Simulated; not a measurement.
Run report: F2, frequency calculation

F2, computed with HF/6-31G*, RHF.

The geometry was optimised with HF/6-31G*. Figures and captions count atoms from 1; the log counts them from 0 in places.

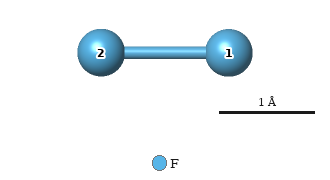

Fig. 1: The structure (ball-and-stick view, seen on its broad side; atoms are numbered from 1 in the order of the input).

### The input
```yaml
crystal:
  periodic: [false, false, false]
  atoms:
    - {symbol: F, position_ang: [-0.570864, 0.207658, -0.288414]}
    - {symbol: F, position_ang: [0.570864, -0.207658, 0.288414]}
basis:
  gaussian:
    orbitals: "6-31G*"
hamiltonian:
  xc: hf
phonons:
  temperatures: {t_min: 298.15, t_max: 298.15, t_step: 1}
```

Run as:
```bash
dft run run.yaml --threads 1 --pin off --max-ram 3480MiB --events-out events.jsonl --progress --plain --runs-dir runs
```

### Log
```
Functional definition: HF
  name "HF"
  exchange = exact_x
  correlation = 0
271 factors; integrals over basis functions are off by at most 1.1e-4 eV
mean field evaluation 1: about -5405.7534 eV, gradient 1.8e1 eV
mean field evaluation 2: about -5405.7543 eV, gradient 1.8e1 eV
mean field evaluation 4: about -5406.2954 eV, gradient 9.4e-1 eV
mean field evaluation 8: about -5406.2972 eV, gradient 1.6e-5 eV
mean field -5406.29716158 eV, -198.6777561683 hartree, gradient 4.9e-5 eV, S^2 0.000000; 0 other end points of the search recorded, 0 dependent functions left out
the calculation of the forces begins
reference -5406.29716158 eV, -198.6777561683 hartree; 9, 9 occupied and 21, 21 virtual orbitals, 271 factors
these checks for a lower state are left out or cut short: stability, starts, cluster_reference, orbital_swaps, neighbouring_geometries, increment
271 factors; integrals over basis functions are off by at most 1.1e-4 eV
mean field evaluation 16: about -5406.2972 eV, gradient 1.5e-6 eV
mean field -5406.29716158 eV, -198.6777561683 hartree, gradient 1.4e-6 eV, S^2 0.000000; 0 other end points of the search recorded, 0 dependent functions left out
the calculation of the forces begins
reference -5406.29716158 eV, -198.6777561683 hartree; 9, 9 occupied and 21, 21 virtual orbitals, 271 factors
these checks for a lower state are left out or cut short: stability, starts, cluster_reference, orbital_swaps, neighbouring_geometries, increment
271 factors; integrals over basis functions are off by at most 1.1e-4 eV
mean field -5406.29716158 eV, -198.6777561683 hartree, gradient 1.4e-6 eV, S^2 0.000000; 0 other end points of the search recorded, 0 dependent functions left out
the calculation of the forces begins
reference -5406.29716158 eV, -198.6777561683 hartree; 9, 9 occupied and 21, 21 virtual orbitals, 271 factors
these checks for a lower state are left out or cut short: stability, starts, cluster_reference, orbital_swaps, neighbouring_geometries, increment
271 factors; integrals over basis functions are off by at most 1.1e-4 eV
mean field -5406.29716158 eV, -198.6777561683 hartree, gradient 1.4e-6 eV, S^2 0.000000; 0 other end points of the search recorded, 0 dependent functions left out
the calculation of the forces begins
reference -5406.29716158 eV, -198.6777561683 hartree; 9, 9 occupied and 21, 21 virtual orbitals, 271 factors
these checks for a lower state are left out or cut short: stability, starts, cluster_reference, orbital_swaps, neighbouring_geometries, increment
271 factors; integrals over basis functions are off by at most 1.1e-4 eV
mean field evaluation 32: about -5406.2964 eV, gradient 1.1e-1 eV
mean field -5406.29716158 eV, -198.6777561683 hartree, gradient 1.4e-6 eV, S^2 0.000000; 0 other end points of the search recorded, 0 dependent functions left out
the calculation of the forces begins
reference -5406.29716158 eV, -198.6777561683 hartree; 9, 9 occupied and 21, 21 virtual orbitals, 271 factors
these checks for a lower state are left out or cut short: stability, starts, cluster_reference, orbital_swaps, neighbouring_geometries, increment
271 factors; integrals over basis functions are off by at most 1.1e-4 eV
mean field -5406.29699165 eV, -198.6777499236 hartree, gradient 2.7e-6 eV, S^2 0.000000; 0 other end points of the search recorded, 0 dependent functions left out
the calculation of the forces begins
reference -5406.29699165 eV, -198.6777499236 hartree; 9, 9 occupied and 21, 21 virtual orbitals, 271 factors
these checks for a lower state are left out or cut short: stability, starts, cluster_reference, orbital_swaps, neighbouring_geometries, increment
271 factors; integrals over basis functions are off by at most 1.1e-4 eV
mean field -5406.29699305 eV, -198.6777499747 hartree, gradient 2.7e-6 eV, S^2 0.000000; 0 other end points of the search recorded, 0 dependent functions left out
the calculation of the forces begins
reference -5406.29699305 eV, -198.6777499747 hartree; 9, 9 occupied and 21, 21 virtual orbitals, 271 factors
Total energy: -5406.29716158 eV, -198.6777561683 hartree
Atom 0 at    -0.570864     0.207658    -0.288414 Å, force     0.000049    -0.000018     0.000025 eV/Å
Atom 1 at     0.570864    -0.207658     0.288414 Å, force    -0.000049     0.000018    -0.000025 eV/Å
Dipole moment:     0.000000    -0.000000     0.000000 e Å
Vibrations: 1245.10 cm⁻¹, zero-point energy 0.077187 eV
```

### Results in brief

| quantity | value |
| --- | --- |
| outcome | converged |
| total energy | −198.677756 hartree |
| basis functions | 30 |
| largest force | 0.000 eV/Å |
| zero-point energy | 0.002837 hartree |
| dipole moment | 0.00 D |
| wavenumbers, lowest and highest | 1245 cm⁻¹ |
| hardware | 1 thread of Arm Neoverse V2, 24 GiB of memory available, shared host |
| peak memory | 0.081 GiB |

The run behind this (2 atoms in its input) needed 0.46 s of wall time on one thread of Arm Neoverse V2. The machine was shared with other jobs. The program was a development build.
